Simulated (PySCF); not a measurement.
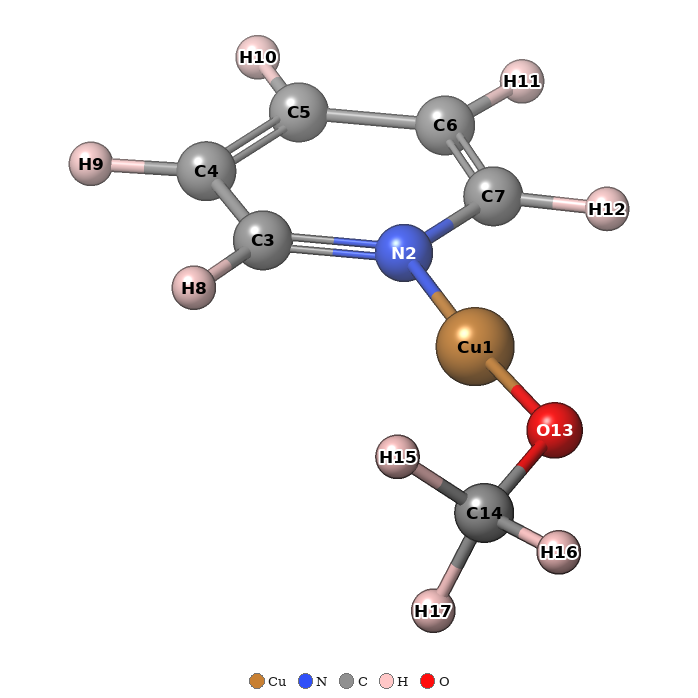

Atoms fade into the background with distance from the viewer. Charge 0, singlet. The computed structure is the end point of a PBE0-D3(BJ)/def2-SVP optimisation. No frequency run is at hand to confirm it as a minimum. Other spin states may lie lower.

How is the 6-membered ring N2–C3–C4–C5–C6–C7 puckered?

Answer. It is planar. The Cremer–Pople amplitude Q is 0.00 Å.

Give the torsion angles round the ring, beginning with the bond from its second to its third atom.

Answer. 0°, 0°, 0°, 0°, 0°, 0°.

Timing: the PBE0-D3(BJ)/def2-SVP geometry optimisation behind this (17 atoms in its input) took 1.9 min (wall time) on 2 threads of Intel Xeon 6975P-C, with a peak memory of 0.89 GiB. The host was shared, so the time is rough.
